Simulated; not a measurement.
# The band structure of 1T-SnS₂ monolayer in an electric field

1T-SnS₂ monolayer, a = 3.659 Å in the plane. Calculated with the r²SCAN functional (a plane-wave cutoff of 500 eV and 18 × 18 × 1 k-points). The field stands at right angles to the layer. Each panel has its zero at its own valence-band top.

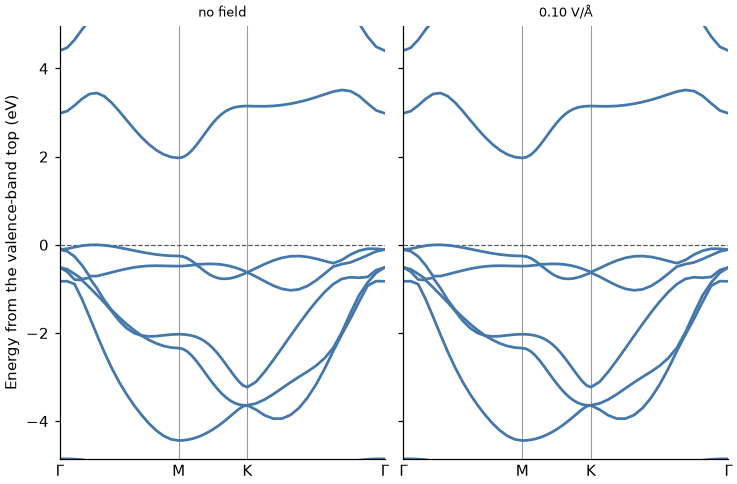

| field | gap on the path (eV) | smallest vertical gap (eV) | valence top | conduction bottom |
| --- | --- | --- | --- | --- |
| no field | 1.97 | 2.22 | between Γ and M (about 31 % of the way from Γ) | M |
| 0.10 V/Å | 1.97 | 2.22 | between Γ and M (about 31 % of the way from Γ) | M |

The gap on this path changes by less than 0.01 eV. Spin–orbit coupling is left out.

Wall times of the underlying runs (r2SCAN-D4, SnS2, 3 atoms, k-mesh 18×18×1, cutoff 500 eV), all on 4 threads of Arm Neoverse V2, shared host:

| run | wall time |
| --- | --- |
| SCF, bands and DOS | 20 s |
| SCF and bands | 15 s |
